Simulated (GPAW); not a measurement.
# Eigenchannels: Pd chain with two C atoms in line

The transmission of a Pd chain with two C atoms in line is taken apart here into eigenchannels, independent ways through the junction (PBE in GPAW, DZP basis). They are numbered by size at each energy, so that one number can stand for different waves at different energies. Both spins are treated alike.

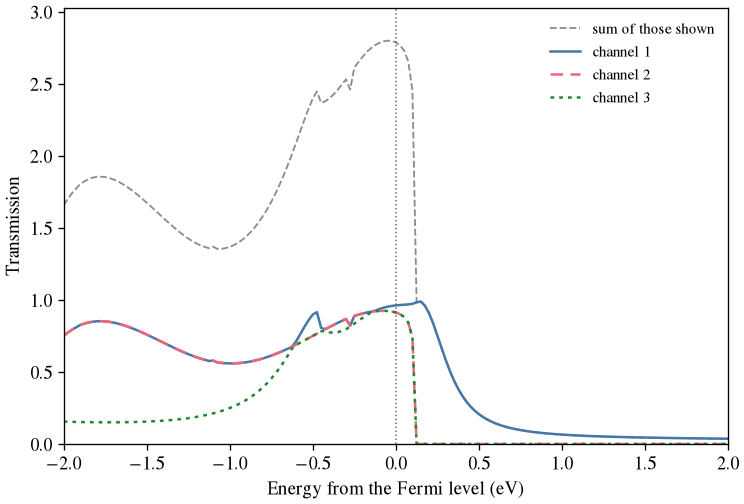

At the Fermi level channel 1, channel 2 and channel 3 pass 0.96, 0.91 and 0.91 of an electron wave for each spin. In this window channel 2 passes more than a tenth only up to 0.10 eV. The leads are straight, evenly spaced chains, which a free chain of such atoms needn't be.

Unless a measurement is named, the values are calculated.

The run (GPAW, transmission, PBE, LCAO, Pd8C, 18 atoms, k-mesh 1×1×2, basis dzp, transverse mesh 1×1) took 6.6 min on 1 thread of Intel Xeon Platinum 8375C at 2.90GHz (Ice Lake), shared host.
